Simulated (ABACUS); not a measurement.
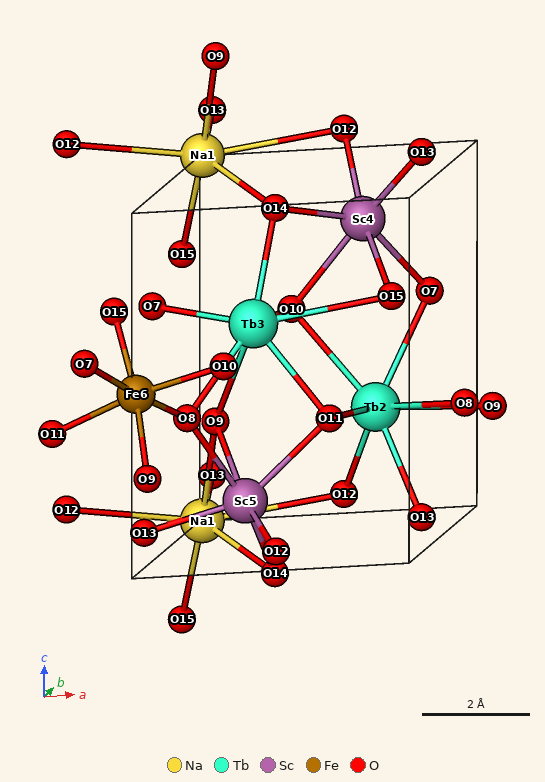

Fig. 1: The input geometry (ball-and-stick view of the cell of the calculation, seen slightly off an axis; bonded neighbours outside the cell are drawn too; atoms are numbered from 1 in the order of the input). An atom can appear more than once, as a periodic image.

# NaTb$_{2}$Sc$_{2}$FeO$_{9}$: band-structure run (part 1 of 3)

- system: NaTb$_{2}$Sc$_{2}$FeO$_{9}$ (P1, 15 atoms in the cell)
- method: Kohn-Sham DFT of a periodic cell, PBE, PseudoDojo NC SR 0.4.1 PBE standard, lanthanides 3+ (f in core), spin-polarised (ABACUS 3.10.1)

The structure was built on a prototype by a generator; it need not be a known phase. It belongs to a series of runs on one base structure; here: bands on the converged density.

What the program printed:
```
ABACUS v3.10.1

               Atomic-orbital Based Ab-initio Computation at UStc

 ------------------------------------------------------------------------------------

 READING GENERAL INFORMATION
                           global_out_dir = OUT.NaTb2Sc2FeO9/
                           global_in_card = INPUT
                               pseudo_dir = ./
                              orbital_dir = ./
                                    DSIZE = 8
                                    GSIZE = 1

 READING UNITCELL INFORMATION
                                    ntype = 5
                  lattice constant (Bohr) = 1.88973
              lattice constant (Angstrom) = 1

 READING ATOM TYPE 1
                               atom label = Na
                      L=0, number of zeta = 4
                      L=1, number of zeta = 3
                      L=2, number of zeta = 2
                      L=3, number of zeta = 1
             number of atom for this type = 1
               magnetization of element 1 = 0

 READING ATOM TYPE 2
                               atom label = Tb
                      L=0, number of zeta = 4
                      L=1, number of zeta = 3
                      L=2, number of zeta = 3
                      L=3, number of zeta = 1
             number of atom for this type = 2
               magnetization of element 2 = 0

 READING ATOM TYPE 3
                               atom label = Sc
                      L=0, number of zeta = 4
                      L=1, number of zeta = 3
                      L=2, number of zeta = 3
                      L=3, number of zeta = 1
             number of atom for this type = 2
               magnetization of element 3 = 0

 READING ATOM TYPE 4
                               atom label = Fe
                      L=0, number of zeta = 4
                      L=1, number of zeta = 3
                      L=2, number of zeta = 3
                      L=3, number of zeta = 1
             number of atom for this type = 1
               magnetization of element 4 = 3

 READING ATOM TYPE 5
                               atom label = O
                      L=0, number of zeta = 3
                      L=1, number of zeta = 3
                      L=2, number of zeta = 2
                      L=3, number of zeta = 1
             number of atom for this type = 9
               magnetization of element 5 = 0

                        TOTAL ATOM NUMBER = 15
DIRECT COORDINATES
    atom                   x                   y                   z     mag                  vx                  vy                  vz
taud_Na1            0.0135800000        0.9850200000        0.0032100000  0.0000        0.0000000000        0.0000000000        0.0000000000
taud_Tb1            0.7144200000        0.6745200000        0.3337100000  0.0000        0.0000000000        0.0000000000        0.0000000000
taud_Tb2            0.3409200000        0.3984000000        0.6211600000  0.0000        0.0000000000        0.0000000000        0.0000000000
taud_Sc1            0.6738800000        0.6494700000        0.8548700000  0.0000        0.0000000000        0.0000000000        0.0000000000
taud_Sc2            0.3257600000        0.3414200000        0.1457500000  0.0000        0.0000000000        0.0000000000        0.0000000000
taud_Fe1            0.0112300000        0.0183400000        0.5015500000  3.0000        0.0000000000        0.0000000000        0.0000000000
taud_O1            0.8850500000        0.7730100000        0.6290300000  0.0000        0.0000000000        0.0000000000        0.0000000000
taud_O2            0.1418200000        0.2375600000        0.3959000000  0.0000        0.0000000000        0.0000000000        0.0000000000
taud_O3            0.1208000000        0.7389400000        0.3093300000  0.0000        0.0000000000        0.0000000000        0.0000000000
taud_O4            0.3807300000        0.7965100000        0.5971900000  0.0000        0.0000000000        0.0000000000        0.0000000000
taud_O5            0.6539400000        0.2432800000        0.3727200000  0.0000        0.0000000000        0.0000000000        0.0000000000
taud_O6            0.5338100000        0.9444700000        0.0607400000  0.0000        0.0000000000        0.0000000000        0.0000000000
taud_O7            0.9397600000        0.4297700000        0.0607800000  0.0000        0.0000000000        0.0000000000        0.0000000000
taud_O8            0.3898800000        0.5168300000        0.9172200000  0.0000        0.0000000000        0.0000000000        0.0000000000
taud_O9            0.8744100000        0.2524600000        0.6968500000  0.0000        0.0000000000        0.0000000000        0.0000000000

                          Volume (Bohr^3) = 1224.39
                             Volume (A^3) = 181.435

 Lattice vectors: (Cartesian coordinate: in unit of a_0)
             +5.42601            +0.00044            -0.00037
             +2.63439            +4.75129             -0.0002
             +0.00358            +0.01148              +7.038
 Reciprocal vectors: (Cartesian coordinate: in unit of 2 pi/a_0)
            +0.184306            -0.10219        +7.29361e-05
         -1.70913e-05           +0.210479        -0.000343312
         +9.68879e-06        +6.08909e-07           +0.142086
 The esolver type has been set to : ksdft_lcao

                PAO radial cut off (Bohr) = 10

 Read in pseudopotential file is Na.upf
                     pseudopotential type = NC
          exchange-correlation functional = PBE
                 nonlocal core correction = 0
                        valence electrons = 9
                                     lmax = 1
                           number of zeta = 3
                     number of projectors = 4
                           L of projector = 0
                           L of projector = 0
                           L of projector = 1
                           L of projector = 1
                PAO radial cut off (Bohr) = 10

 Read in pseudopotential file is Tb.upf
                     pseudopotential type = NC
          exchange-correlation functional = PBE
                 nonlocal core correction = 1
                        valence electrons = 11
                                     lmax = 3
                           number of zeta = 4
                     number of projectors = 7
                           L of projector = 0
                           L of projector = 0
                           L of projector = 1
                           L of projector = 1
                           L of projector = 2
                           L of projector = 2
                           L of projector = 3
                PAO radial cut off (Bohr) = 10

 Read in pseudopotential file is Sc.upf
                     pseudopotential type = NC
          exchange-correlation functional = PBE
                 nonlocal core correction = 1
                        valence electrons = 11
                                     lmax = 2
                           number of zeta = 4
                     number of projectors = 6
                           L of projector = 0
                           L of projector = 0
                           L of projector = 1
                           L of projector = 1
                           L of projector = 2
                           L of projector = 2
                PAO radial cut off (Bohr) = 10

 Read in pseudopotential file is Fe.upf
                     pseudopotential type = NC
          exchange-correlation functional = PBE
                 nonlocal core correction = 1
                        valence electrons = 16
                                     lmax = 2
                           number of zeta = 4
                     number of projectors = 6
                           L of projector = 0
                           L of projector = 0
                           L of projector = 1
                           L of projector = 1
                           L of projector = 2
                           L of projector = 2
                PAO radial cut off (Bohr) = 10

 Read in pseudopotential file is O.upf
                     pseudopotential type = NC
          exchange-correlation functional = PBE
                 nonlocal core correction = 1
                        valence electrons = 6
                                     lmax = 2
                           number of zeta = 2
                     number of projectors = 5
                           L of projector = 0
                           L of projector = 0
                           L of projector = 1
                           L of projector = 1
                           L of projector = 2
     initial pseudo atomic orbital number = 91
 The readin total magnetization is 3

 SETUP THE ELECTRONS NUMBER
            electron number of element Na = 9
      total electron number of element Na = 9
            electron number of element Tb = 11
      total electron number of element Tb = 22
            electron number of element Sc = 11
      total electron number of element Sc = 22
            electron number of element Fe = 16
      total electron number of element Fe = 16
             electron number of element O = 6
       total electron number of element O = 54
            AUTOSET number of electrons:  = 123
                           occupied bands = 62
                                   NLOCAL = 466
                                   NBANDS = 83
                                   NBANDS = 83
                                   NLOCAL = 466

%%%%%%%%%%%%%%%%%%%%%%%%%%%%%%%%%%%%%%%%%%%%%%%%%%%%%%%%%%%%%%%%%%%%%%%%%%%%%%%%%%%%%%%%%%%%%%%%%%%%%%%%%%
 Warning: the number of valence electrons in pseudopotential > 1 for Na: [Ne] 3s1
 Warning: the number of valence electrons in pseudopotential > 3 for Sc: [Ar] 3d1 4s2
 Warning: the number of valence electrons in pseudopotential > 8 for Fe: [Ar] 3d6 4s2
 Pseudopotentials with additional electrons can yield (more) accurate outcomes, but may be less efficient.
 If you're confident that your chosen pseudopotential is appropriate, you can safely ignore this warning.
%%%%%%%%%%%%%%%%%%%%%%%%%%%%%%%%%%%%%%%%%%%%%%%%%%%%%%%%%%%%%%%%%%%%%%%%%%%%%%%%%%%%%%%%%%%%%%%%%%%%%%%%%%

 SETUP THE PLANE WAVE BASIS
 energy cutoff for charge/potential (unit:Ry) = 400
            fft grid for charge/potential = [ 72, 72, 90 ]
                        fft grid division = [ 4, 4, 3 ]
        big fft grid for charge/potential = [ 18, 18, 30 ]
                                     nbxx = 1296
                                     nrxx = 62208

 SETUP PLANE WAVES FOR CHARGE/POTENTIAL
                    number of plane waves = 165463
                         number of sticks = 2939

 PARALLEL PW FOR CHARGE/POTENTIAL
     PROC   COLUMNS(POT)             PW
        1            367          20683
        2            367          20683
        3            367          20683
        4            367          20683
        5            368          20683
        6            367          20683
        7            368          20682
        8            368          20683
 --------------- sum -------------------
        8           2939         165463
                            number of |g| = 19245
                                  max |g| = 36.1803
                                  min |g| = 0.177646

----------- Double Check Mixing Parameters Begin ------------
mixing_type: broyden
mixing_beta: 0.4
mixing_gg0: 1
mixing_gg0_min: 0.1
mixing_beta_mag: 1.6
mixing_gg0_mag: 0
mixing_ndim: 8
----------- Double Check Mixing Parameters End ------------

 SETUP K-POINTS
                                    nspin = 2
                                   nkstot = 46
K-POINTS DIRECT COORDINATES
 KPOINTS    DIRECT_X    DIRECT_Y    DIRECT_Z  WEIGHT
       1  0.50000000  0.00000000  0.00000000  1.0000
       2  0.41666667  0.00000000  0.00000000  1.0000
       3  0.33333333  0.00000000  0.00000000  1.0000
       4  0.25000000  0.00000000  0.00000000  1.0000
       5  0.16666667  0.00000000  0.00000000  1.0000
       6  0.08333333  0.00000000  0.00000000  1.0000
       7  0.00000000  0.00000000  0.00000000  1.0000
       8  0.00000000  0.00000000 -0.08333333  1.0000
       9  0.00000000  0.00000000 -0.16666667  1.0000
      10  0.00000000  0.00000000 -0.25000000  1.0000
      11  0.00000000  0.00000000 -0.33333333  1.0000
      12  0.00000000  0.00000000 -0.41666667  1.0000
      13  0.00000000  0.00000000 -0.50000000  1.0000
      14  0.50000000  0.00000000 -0.50000000  1.0000
      15  0.41666667  0.00000000 -0.41666667  1.0000
      16  0.33333333  0.00000000 -0.33333333  1.0000
      17  0.25000000  0.00000000 -0.25000000  1.0000
      18  0.16666667  0.00000000 -0.16666667  1.0000
      19  0.08333333  0.00000000 -0.08333333  1.0000
      20  0.00000000  0.00000000  0.00000000  1.0000
      21  0.00000000  0.08333333  0.08333333  1.0000
      22  0.00000000  0.16666667  0.16666667  1.0000
      23  0.00000000  0.25000000  0.25000000  1.0000
      24  0.00000000  0.33333333  0.33333333  1.0000
      25  0.00000000  0.41666667  0.41666667  1.0000
      26  0.00000000  0.50000000  0.50000000  1.0000
      27  0.50000000  0.50000000  0.50000000  1.0000
      28  0.41666667  0.41666667  0.41666667  1.0000
      29  0.33333333  0.33333333  0.33333333  1.0000
      30  0.25000000  0.25000000  0.25000000  1.0000
[... 16 further k points ...]

           k-point number in this process = 46
       minimum distributed K point number = 46
                             nks(nspin=2) = 92
                          nkstot(nspin=2) = 92

[... K-POINTS CARTESIAN COORDINATES: 92 rows ...]

[... K-POINTS DIRECT COORDINATES: 92 rows ...]

 SETUP PLANE WAVES FOR WAVE FUNCTIONS
     energy cutoff for wavefunc (unit:Ry) = 100
              fft grid for wave functions = [ 72, 72, 90 ]
                    number of plane waves = 23381
                         number of sticks = 795
```

Hardware: the ABACUS run behind this (15 atoms in its input, one SCF iteration) on 8 MPI ranks of AMD EPYC 7R43 (Zen 3). Command: `OMP_NUM_THREADS=1 mpirun -np 8 abacus > log`.
